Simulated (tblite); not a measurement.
Run report: CH4GeO2 (charge +1), energy and gradient calculation

- system: CH4GeO2, charge +1, multiplicity 2
- method: IPEA1-xTB, U-SCC (tblite 0.8.0)

The geometry is that of the parent species in another charge or spin state. The geometry comes from this level: PBE0-D4/def2-TZVP.

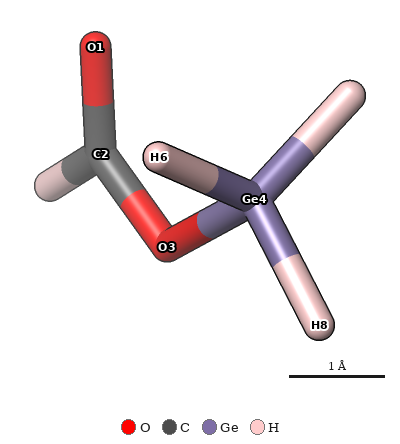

Figure 1. The structure (stick view, seen at a tilt; atoms are numbered from 1 in the order of the input). Sticks mark near contacts. Bond lengths as drawn: C–H 1.10 Å, C–O 1.20 to 1.32 Å, Ge–H 1.53 Å and Ge–O 1.84 Å.

**Results in brief**

| quantity | value |
| --- | --- |
| outcome | converged |
| total energy | −15.774813 hartree |
| largest force | 2.680 eV/Å |
| hardware | 1 thread of Intel Xeon @ 2.50GHz (Skylake/Cascade Lake), 189 GiB of memory available, shared host |
| wall time | 0.51 s |
| peak memory | 0.067 GiB |

**Input (run.py)**
```python
import json
import numpy as np
from ase import Atoms
from ase.units import Bohr
from tblite.ase import TBLite
from ase.units import kcal, mol as mol_
from ase.units import Debye

atoms = Atoms(["O", "C", "O", "Ge", "H", "H", "H", "H"], positions=Bohr * np.array([
    [2.361780, -1.394240, 2.100620],
    [2.637869, 0.524966, 0.914816],
    [0.932013, 1.507624, -0.610004],
    [-2.006700, -0.340151, -0.795575],
    [4.365834, 1.681289, 0.976610],
    [-3.214235, -0.412905, 1.827176],
    [-1.384980, -2.952319, -1.859302],
    [-3.517725, 1.277644, -2.659790],
]))
start = atoms.get_positions()

atoms.calc = TBLite(
    method="IPEA1-xTB",
    charge=1,
    multiplicity=2,
    accuracy=0.1,
    spin_polarization=1.0,
    verbosity=0,
)
print(f"Potential energy: {atoms.get_potential_energy() / (kcal / mol_):.6f} kcal/mol")
print(f"Dipole: {np.linalg.norm(atoms.get_dipole_moment()) / Debye:.4f} D")
for a, q in zip(atoms, atoms.get_charges()):
    print(f"{a.symbol}{a.index + 1} {q:+.4f}")
print("Forces (eV/angstrom):")
for a, F in zip(atoms, atoms.get_forces()):
    print(f"{a.symbol:<2} {F[0]:11.6f} {F[1]:11.6f} {F[2]:11.6f}")
json.dump(dict(energy=atoms.get_potential_energy(), forces=atoms.get_forces().tolist(), dipole=atoms.get_dipole_moment().tolist(), charges=atoms.get_charges().tolist(),
               symbols=atoms.get_chemical_symbols(), start=start.tolist(), final=atoms.positions.tolist()), open("results.json", "w"))
```

Command:
```bash
python run.py
```

**What the program printed**
```
Potential energy: -9898.844872 kcal/mol
Dipole: 1.1477 D
O1 -0.0556
C2 +0.3087
O3 -0.1038
Ge4 +0.0227
H5 +0.2779
H6 +0.1857
H7 +0.1857
H8 +0.1788
Forces (eV/angstrom):
O    -0.036652    0.189175   -0.148404
C    -2.297491    0.299673   -1.347085
O     1.557664   -0.395408    1.046687
Ge   -0.090874   -0.146444    0.057035
H     0.580933    0.087155    0.227813
H     0.221570    0.018417   -0.517592
H    -0.133228    0.509697    0.196225
H     0.198078   -0.562264    0.485321
```

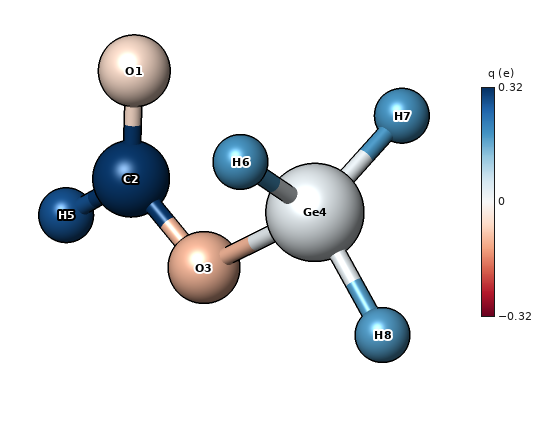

Figure 2. Mulliken charges, as the colour of each atom (ball-and-stick view, seen at a tilt; atoms are numbered from 1 in the order of the input). By element: O −0.10 to −0.06, C +0.31, Ge +0.02 and H +0.18 to +0.28 e.
